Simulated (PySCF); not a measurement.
## NMR shielding calculation of C2H5NOSSi

System: C2H5NOSSi.
Method: GIAO PBE0/3-21G NMR shielding, non-relativistic, gas phase (PySCF 2.14.0).

The geometry comes from this level: GFN2-xTB. Figures and captions count atoms from 1; the log counts them from 0 in places.

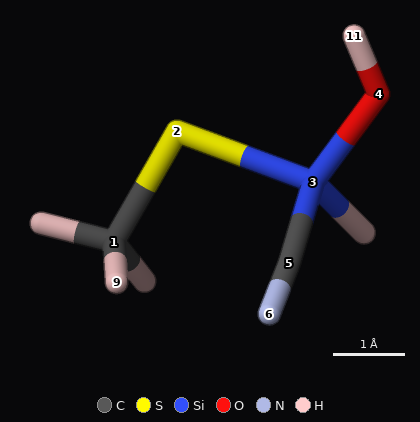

Figure 1. The structure (stick view, seen at a tilt; atoms are numbered from 1 in the order of the input).

## Key numbers

```json
{"quantity": "outcome", "value": "converged"}
{"quantity": "total energy", "value": "−891.754187 hartree"}
{"quantity": "HOMO", "value": "−7.39 eV"}
{"quantity": "LUMO", "value": "−0.74 eV"}
{"quantity": "dipole moment", "value": "1.91 D"}
{"quantity": "isotropic shielding, C", "value": "99.7 to 198.4 ppm"}
{"quantity": "isotropic shielding, S", "value": "766.7 ppm"}
{"quantity": "isotropic shielding, Si", "value": "502.8 ppm"}
{"quantity": "isotropic shielding, O", "value": "341.4 ppm"}
{"quantity": "isotropic shielding, N", "value": "−34.9 ppm"}
{"quantity": "hardware", "value": "1 CPU thread, shared host"}
{"quantity": "wall time", "value": "10 s"}
{"quantity": "peak memory", "value": "0.49 GiB"}
```

## Notes

Settings noted for this run: PBE0/3-21G.

## Input
```
{"job": {"kind": "nmr", "xc": "PBE0", "basis": "3-21G", "pop": false}, "charge": 0, "multiplicity": 1}
C      1.896940    -0.372671    -0.113587
S      0.535731    -1.009632     0.910819
Si    -1.166247    -0.224621    -0.137370
O     -2.501633    -0.526924     0.711068
C     -0.831211     1.611150    -0.300097
N     -0.543400     2.714991    -0.401475
H      1.855291    -0.827811    -1.098134
H      2.819312    -0.652268     0.384609
H      1.825691     0.707962    -0.188236
H     -1.371815    -0.796434    -1.454237
H     -2.513234    -0.621071     1.660676
```

The first line tells a small driver script what to run in PySCF; the rest is the geometry in Å.

Run as:
```bash
OMP_NUM_THREADS=1 python <driver script> task.json out
```

## Log
```
coarse grid: 10672 points
cycle   1  E = -891.6064152098  dE =  2.225e-01  |g| = 7.141e-01  |ddm| = 3.359e+00
cycle   2  E = -891.4065690751  dE =  1.998e-01  |g| = 1.229e+00  |ddm| = 2.085e+00
cycle   3  E = -891.7065470965  dE = -3.000e-01  |g| = 2.021e-01  |ddm| = 1.395e+00
cycle   4  E = -891.7140811625  dE = -7.534e-03  |g| = 8.408e-02  |ddm| = 1.845e-01
cycle   5  E = -891.7154823704  dE = -1.401e-03  |g| = 1.993e-02  |ddm| = 8.473e-02
cycle   6  E = -891.7155926703  dE = -1.103e-04  |g| = 2.277e-03  |ddm| = 2.784e-02
cycle   7  E = -891.7155940783  dE = -1.408e-06  |g| = 8.282e-04  |ddm| = 4.451e-03
final grid: 95152 points
cycle   8  E = -891.7541772413  dE = -1.837e-05  |g| = 6.121e-03  |ddm| = 1.706e-02
cycle   9  E = -891.7541729624  dE =  4.279e-06  |g| = 7.466e-03  |ddm| = 1.539e-02
cycle  10  E = -891.7541870489  dE = -1.409e-05  |g| = 5.415e-04  |ddm| = 8.849e-03
cycle  11  E = -891.7541871011  dE = -5.218e-08  |g| = 2.670e-04  |ddm| = 8.050e-04
cycle  12  E = -891.7541871139  dE = -1.286e-08  |g| = 1.207e-04  |ddm| = 2.640e-04
cycle  13  E = -891.7541871167  dE = -2.725e-09  |g| = 3.719e-05  |ddm| = 1.065e-04
cycle  14  E = -891.7541871170  dE = -3.315e-10  |g| = 4.822e-06  |ddm| = 4.297e-05
```

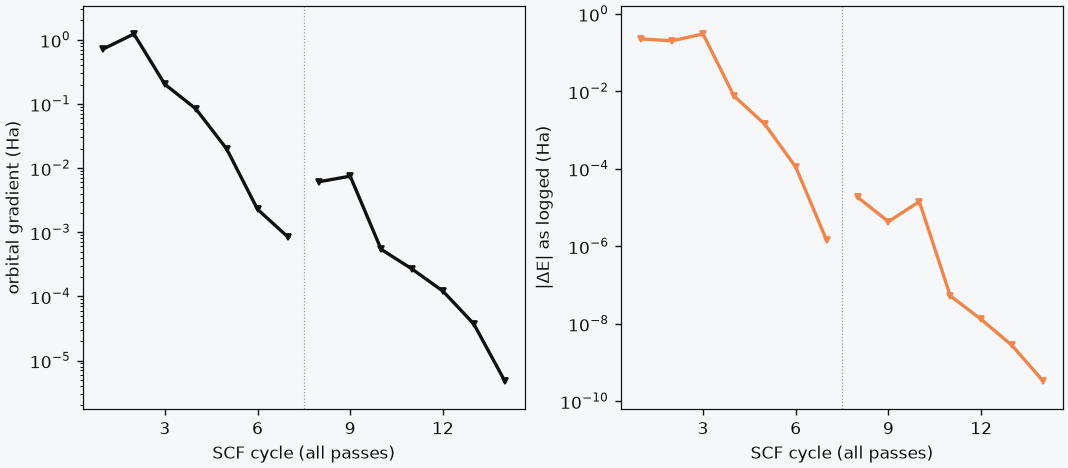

Figure 2. Convergence of the self-consistent field: orbital gradient and size of the energy change against the SCF cycle. The dotted line marks the change from a coarse to the final integration grid. The first 7 cycles use a coarse grid, the final grid takes over at cycle 8, and the field converges after 14 cycles in all.

```
converged SCF energy = -891.7541871170

GIAO shielding tensors (ppm)
atom      isotropic    diamagn.    paramagn.     s11        s22        s33       span
  0 C      198.434     255.553     -57.119    187.046    193.415    214.842     27.797
  1 S      766.673    1050.987    -284.314    663.586    756.701    879.733    216.147
  2 Si     502.825     873.119    -370.294    423.396    517.761    567.317    143.921
  3 O      341.432     390.420     -48.988    295.350    337.323    391.623     96.273
  4 C       99.702     264.734    -165.032      3.978      7.157    287.971    283.993
  5 N      -34.918     338.284    -373.202   -209.219   -194.167    298.632    507.852
  6 H       31.277      31.169       0.108     25.605     28.804     39.422     13.817
  7 H       30.990      31.630      -0.641     25.371     27.817     39.781     14.410
  8 H       31.083      31.569      -0.487     24.850     30.371     38.027     13.177
  9 H       27.325      28.145      -0.819     23.480     24.446     34.050     10.569
 10 H       31.568      28.380       3.189     23.830     26.984     43.890     20.061
```

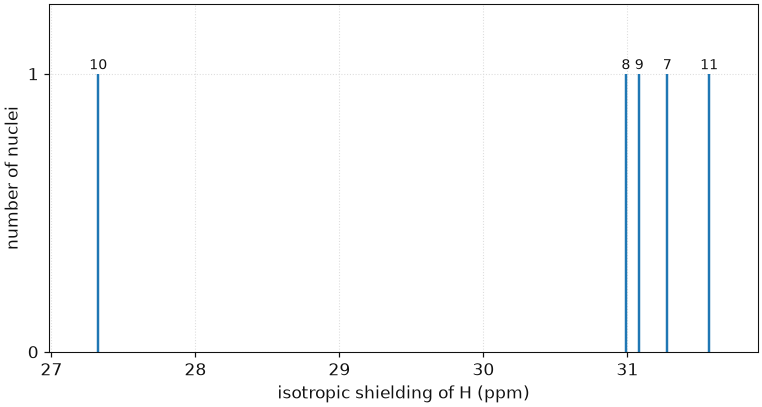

Figure 3. Isotropic shieldings of the hydrogen nuclei in this fixed geometry, labelled by atom number; shielding grows to the right, so chemical shift grows to the left. The least shielded is H10 (27.3 ppm), the most shielded H11 (31.6 ppm).

Hardware used: one thread of Intel Xeon Platinum 8259CL. The machine was shared with other jobs.
